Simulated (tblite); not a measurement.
# Geometry relaxation, with input and output: C2H10OSSi3 (part 1 of 2)

System: C2H10OSSi3, SMILES CC(=S)O[SiH2][SiH2][SiH3].
Method: GFN2-xTB geometry optimisation, gas phase (tblite 0.8.0).

It belongs to a series of runs on one base structure; here: C replaced by Si.

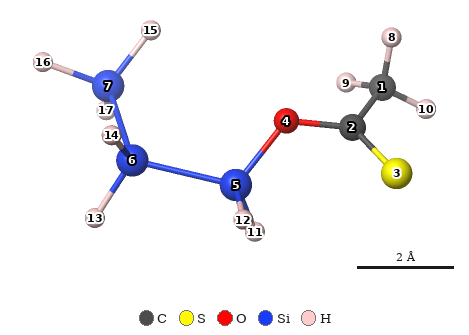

*The starting structure (ball-and-stick view, seen at a tilt; atoms are numbered from 1 in the order of the input).*

### Input
```
{"job": {"kind": "relax", "xc": "GFN2-xTB", "basis": "xTB"}, "charge": 0, "multiplicity": 1}
C     -2.995800     0.425900     0.990400
C     -2.378200     0.593400    -0.361000
S     -3.300900     0.481700    -1.644400
O     -1.005200     0.825400    -0.372200
Si     0.070500    -0.105500    -1.310900
Si     2.224200     0.264200    -0.908100
Si     2.733300     0.342400     1.245200
H     -3.208400     1.416200     1.465500
H     -2.228000    -0.051400     1.643900
H     -3.892100    -0.229400     0.997100
H     -0.290700    -1.529400    -1.257600
H     -0.098200     0.277000    -2.742800
H      3.030000    -0.780500    -1.539000
H      2.622400     1.572700    -1.486700
H      1.823100     1.223700     1.987400
H      4.082700     0.922800     1.396600
H      2.804200    -0.987700     1.886800
```

The first line tells a small driver script what to run in tblite; the rest is the geometry in Å.

Run on 1 CPU thread, shared host.

Launched with:
```bash
OMP_NUM_THREADS=1 python <driver script> task.json out
```

### The program's output
```
step      E/eV     max force
  0    -595.38862    2.146
  1    -595.60527    1.084
  2    -595.69230    0.664
  3    -595.74909    0.695
  4    -595.80575    0.685
  5    -595.84826    0.494
  6    -595.88560    0.516
  7    -595.91454    0.425
  8    -595.94087    0.405
  9    -595.96192    0.385
 10    -595.97655    0.285
 11    -595.98620    0.285
 12    -595.99444    0.273
 13    -596.00454    0.269
 14    -596.01554    0.266
 15    -596.02345    0.216
 16    -596.02789    0.151
 17    -596.03090    0.152
 18    -596.03410    0.183
 19    -596.03866    0.252
 20    -596.04375    0.221
 21    -596.04805    0.162
 22    -596.05161    0.157
 23    -596.05559    0.177
 24    -596.06005    0.219
 25    -596.06443    0.217
 26    -596.06843    0.238
 27    -596.07207    0.189
 28    -596.07593    0.192
 29    -596.08028    0.167
 30    -596.08422    0.140
 31    -596.08766    0.151
 32    -596.09118    0.235
 33    -596.09465    0.265
 34    -596.09745    0.187
 35    -596.09943    0.114
 36    -596.10118    0.105
 37    -596.10328    0.171
 38    -596.10528    0.170
 39    -596.10651    0.093
 40    -596.10722    0.055
 41    -596.10788    0.089
 42    -596.10876    0.106
 43    -596.10982    0.107
 44    -596.11081    0.071
 45    -596.11160    0.079
 46    -596.11243    0.088
 47    -596.11362    0.117
 48    -596.11549    0.085
 49    -596.11680    0.075
 50    -596.11782    0.068
 51    -596.11856    0.092
 52    -596.11931    0.090
 53    -596.12023    0.083
 54    -596.12141    0.086
 55    -596.12273    0.070
 56    -596.12402    0.099
 57    -596.12528    0.106
 58    -596.12675    0.088
 59    -596.12851    0.104
 60    -596.13050    0.118
 61    -596.13292    0.140
 62    -596.13629    0.198
 63    -596.14089    0.220
 64    -596.14635    0.181
 65    -596.15140    0.187
 66    -596.15426    0.312
 67    -596.15604    0.282
 68    -596.15908    0.218
 69    -596.16216    0.111
 70    -596.16493    0.086
 71    -596.16815    0.102
 72    -596.17064    0.096
 73    -596.17083    0.319
 74    -596.17274    0.099
 75    -596.17362    0.060
 76    -596.17479    0.057
 77    -596.17513    0.042
 78    -596.17549    0.044
 79    -596.17585    0.056
 80    -596.17626    0.050
 81    -596.17662    0.043
 82    -596.17696    0.041
 83    -596.17728    0.049
 84    -596.17753    0.035
 85    -596.17768    0.029
 86    -596.17780    0.026
 87    -596.17793    0.023
 88    -596.17808    0.028
 89    -596.17823    0.029
 90    -596.17834    0.023
 91    -596.17838    0.015
 92    -596.17841    0.012
 93    -596.17843    0.013
 94    -596.17846    0.014
 95    -596.17850    0.015
 96    -596.17854    0.011
 97    -596.17856    0.008
```

### Trajectory as extended XYZ (Å, eV, eV/Å), 13 of the 98 frames kept, from step=0 to step=97
```
17
Properties=species:S:1:pos:R:3:forces:R:3 step=0 energy=-595.38862
C    -2.9958    0.4259    0.9904    0.8460  -0.0810   1.2190
C    -2.3782    0.5934   -0.3610    1.7360   0.2860   1.2280
S    -3.3009    0.4817   -1.6444   -0.3870  -0.0350  -1.4430
O    -1.0052    0.8254   -0.3722   -1.2550  -1.2940  -0.4580
Si    0.0705   -0.1055   -1.3109   -1.6620   0.3760  -0.9030
Si    2.2242    0.2642   -0.9081    0.6800   0.6570  -0.6720
Si    2.7333    0.3424    1.2452    0.8170   0.0820   1.5930
H    -3.2084    1.4162    1.4655   -0.0490  -0.7400  -0.4960
H    -2.2280   -0.0514    1.6439   -0.4740   0.2570  -0.2410
H    -3.8921   -0.2294    0.9971    0.5370   0.7330  -0.2800
H    -0.2907   -1.5294   -1.2576   -0.2240   0.1460   0.1730
H    -0.0982    0.2770   -2.7428   -0.2990  -0.1200   0.3660
H     3.0300   -0.7805   -1.5390   -0.0550   0.0150  -0.2330
H     2.6224    1.5727   -1.4867    0.0170  -0.3130  -0.1050
H     1.8231    1.2237    1.9874    0.0430  -0.1490   0.0980
H     4.0827    0.9228    1.3966   -0.1640  -0.0730   0.1430
H     2.8042   -0.9877    1.8868   -0.1070   0.2530   0.0120
17
Properties=species:S:1:pos:R:3:forces:R:3 step=8 energy=-595.94087
C    -2.9241    0.4297    1.0299   -0.0760  -0.0050  -0.1650
C    -2.3442    0.5383   -0.3540    0.1670   0.0580   0.1400
S    -3.2565    0.5079   -1.7059    0.1870   0.0130   0.3110
O    -1.0263    0.6193   -0.3821    0.0950  -0.0150  -0.0740
Si    0.0317   -0.1128   -1.4519   -0.3360  -0.0240  -0.2240
Si    2.2067    0.3190   -0.8816    0.0640   0.1590  -0.1300
Si    2.8030    0.3675    1.3360    0.0700   0.0230   0.1900
H    -3.2027    1.4070    1.4380    0.2010  -0.0790  -0.1440
H    -2.2070   -0.0511    1.7084   -0.2320   0.1670  -0.2250
H    -3.8419   -0.1478    0.9477    0.0080  -0.0800   0.1650
H    -0.3774   -1.5056   -1.2317    0.0600  -0.0900  -0.2090
H    -0.2690    0.2919   -2.8361   -0.1130  -0.1070   0.1790
H     2.9707   -0.7216   -1.5913   -0.0550  -0.0010   0.0040
H     2.6610    1.5506   -1.5596   -0.0390  -0.0580   0.0480
H     1.8332    1.1972    2.0717    0.1540  -0.0660   0.0530
H     4.1498    0.9464    1.5005   -0.1960  -0.0980   0.1130
H     2.7863   -0.9741    1.9520    0.0420   0.2030  -0.0320
17
Properties=species:S:1:pos:R:3:forces:R:3 step=16 energy=-596.02789
C    -2.9079    0.4322    1.0223   -0.0010   0.0410  -0.0030
C    -2.2900    0.5226   -0.3339    0.0240  -0.1140  -0.0100
S    -3.1926    0.5264   -1.6855    0.0190   0.0110  -0.0050
O    -0.9736    0.5680   -0.3549    0.0140  -0.0930  -0.0540
Si   -0.0065   -0.1459   -1.5149    0.0450  -0.0150  -0.0640
Si    2.1576    0.3491   -0.8930    0.0930   0.0290   0.0070
Si    2.7975    0.3914    1.3446   -0.0060   0.0030   0.0750
H    -3.1471    1.4377    1.3671    0.0230   0.0070   0.1110
H    -2.2187   -0.0401    1.7207   -0.0020   0.0910   0.0130
H    -3.8344   -0.1353    0.9718    0.0070   0.0380  -0.0220
H    -0.3737   -1.5639   -1.3665    0.0240   0.0160  -0.0860
H    -0.4189    0.2607   -2.8619    0.0020   0.0000   0.0740
H     2.9203   -0.7034   -1.5961   -0.0280   0.0190   0.0590
H     2.6563    1.5653   -1.5731   -0.1150  -0.0530   0.0820
H     1.8811    1.1958    2.1624   -0.0110   0.0230  -0.0240
H     4.1386    0.9350    1.6021   -0.0640   0.0010  -0.0780
H     2.8048   -0.9340    1.9790   -0.0260  -0.0050  -0.0760
17
Properties=species:S:1:pos:R:3:forces:R:3 step=24 energy=-596.06005
C    -2.8823    0.4627    1.0292   -0.0040   0.0370   0.0830
C    -2.2557    0.4933   -0.3254    0.0260  -0.1290   0.0180
S    -3.1523    0.5267   -1.6802   -0.0400   0.0290  -0.0090
O    -0.9425    0.4446   -0.3435   -0.0120  -0.0150   0.0360
Si    0.0125   -0.1847   -1.5577   -0.0970  -0.0190  -0.0750
Si    2.1362    0.3459   -0.8594    0.0820   0.0630  -0.1930
Si    2.7633    0.4064    1.3722    0.0370  -0.0100   0.0210
H    -3.1014    1.4711    1.3739   -0.0200   0.1200  -0.0440
H    -2.2101    0.0062    1.7517    0.0390  -0.0640  -0.0070
H    -3.8203   -0.0844    0.9799   -0.0050   0.0090   0.0290
H    -0.3314   -1.6117   -1.5266    0.0090  -0.0660   0.0080
H    -0.4806    0.2695   -2.8585    0.1070   0.0760  -0.0090
H     2.9132   -0.7046   -1.5566    0.0190   0.1140   0.0660
H     2.5743    1.5928   -1.5327   -0.0460  -0.1340   0.0780
H     1.8737    1.2286    2.2011   -0.0180  -0.0480  -0.0080
H     4.1118    0.9474    1.5841   -0.0340  -0.0030  -0.0280
H     2.7845   -0.9482    1.9388   -0.0450   0.0410   0.0350
17
Properties=species:S:1:pos:R:3:forces:R:3 step=32 energy=-596.09118
C    -2.8501    0.5023    1.0583   -0.0060  -0.0440   0.0120
C    -2.2348    0.4202   -0.2992    0.0250   0.0790  -0.0620
S    -3.1294    0.5327   -1.6508   -0.1080  -0.0240  -0.0700
O    -0.9327    0.2655   -0.3339   -0.0140  -0.0480   0.0560
Si    0.0045   -0.2488   -1.6159    0.0010   0.0060  -0.0020
Si    2.0896    0.3355   -0.8552    0.1560   0.0650  -0.1630
Si    2.7190    0.4135    1.3663    0.0050  -0.0190   0.0820
H    -3.0372    1.5413    1.3340    0.0890  -0.0210  -0.0270
H    -2.1933    0.0431    1.7932    0.0090   0.0480   0.0630
H    -3.8101   -0.0064    1.0394   -0.0450  -0.0150   0.0480
H    -0.2877   -1.6863   -1.6853   -0.0400   0.0240  -0.0460
H    -0.4509    0.3495   -2.8729    0.0300  -0.0310   0.0510
H     2.9731   -0.6528   -1.5067   -0.0190   0.0490  -0.0260
H     2.4910    1.6097   -1.4889   -0.0250  -0.0580   0.0100
H     1.8475    1.2169    2.2253   -0.0580   0.0340   0.0100
H     4.0684    0.9604    1.5430   -0.0150  -0.0190   0.0070
H     2.7260   -0.9348    1.9395    0.0150  -0.0260   0.0560
17
Properties=species:S:1:pos:R:3:forces:R:3 step=40 energy=-596.10722
C    -2.8308    0.5157    1.0706    0.0200  -0.0020   0.0060
C    -2.2398    0.3734   -0.2957    0.0340   0.0360  -0.0130
S    -3.1447    0.5258   -1.6385   -0.0290  -0.0460  -0.0050
O    -0.9468    0.1573   -0.3337    0.0250  -0.0040   0.0120
Si    0.0163   -0.2799   -1.6271    0.0100   0.0010  -0.0060
Si    2.1040    0.3388   -0.8674   -0.0120  -0.0090  -0.0010
Si    2.6842    0.4064    1.3816    0.0040  -0.0070  -0.0150
H    -2.9632    1.5747    1.2954   -0.0190  -0.0070   0.0020
H    -2.1801    0.0793    1.8248    0.0410  -0.0160  -0.0150
H    -3.8079    0.0390    1.0971   -0.0070   0.0410   0.0090
H    -0.2929   -1.7058   -1.7943    0.0180   0.0210  -0.0060
H    -0.4275    0.3802   -2.8559   -0.0070   0.0000   0.0290
H     3.0185   -0.6126   -1.5281   -0.0270   0.0330  -0.0150
H     2.4580    1.6298   -1.4935   -0.0080  -0.0460   0.0300
H     1.8059    1.2191    2.2320   -0.0090  -0.0100  -0.0520
H     4.0358    0.9538    1.5418   -0.0210  -0.0020   0.0410
H     2.7039   -0.9333    1.9811   -0.0140   0.0160  -0.0030
17
Properties=species:S:1:pos:R:3:forces:R:3 step=48 energy=-596.11549
C    -2.7942    0.5405    1.0791   -0.0120   0.0080   0.0460
C    -2.2309    0.3403   -0.2893    0.0230   0.0060  -0.0250
S    -3.1515    0.4650   -1.6229   -0.0440  -0.0290  -0.0460
O    -0.9458    0.0849   -0.3338    0.0570   0.0180   0.0180
Si    0.0178   -0.3024   -1.6406    0.0410   0.0100  -0.0390
Si    2.1003    0.3241   -0.8667   -0.0700  -0.0280   0.0390
Si    2.6610    0.3956    1.3873   -0.0230   0.0040  -0.0280
H    -2.9011    1.6054    1.2828    0.0520   0.0560  -0.0160
H    -2.1376    0.1041    1.8271    0.0150  -0.0180   0.0380
H    -3.7865    0.1030    1.1386   -0.0280  -0.0520   0.0050
H    -0.2718   -1.7199   -1.8912    0.0020   0.0330   0.0320
H    -0.4355    0.4190   -2.8302   -0.0070   0.0010   0.0060
H     3.0322   -0.5697   -1.5689    0.0270  -0.0640  -0.0160
H     2.4222    1.6284   -1.4673    0.0070   0.0750  -0.0050
H     1.7474    1.2223    2.1853   -0.0060  -0.0150  -0.0200
H     4.0016    0.9540    1.5917   -0.0160  -0.0070   0.0170
H     2.6656   -0.9331    2.0090   -0.0150   0.0050  -0.0060
```

Run time: the GFN2-xTB geometry optimisation behind this (17 atoms in its input) needed 0.84 s of wall time on one thread of Arm Neoverse V2, with a peak memory of 0.18 GiB. The machine was shared, so the time is rough.
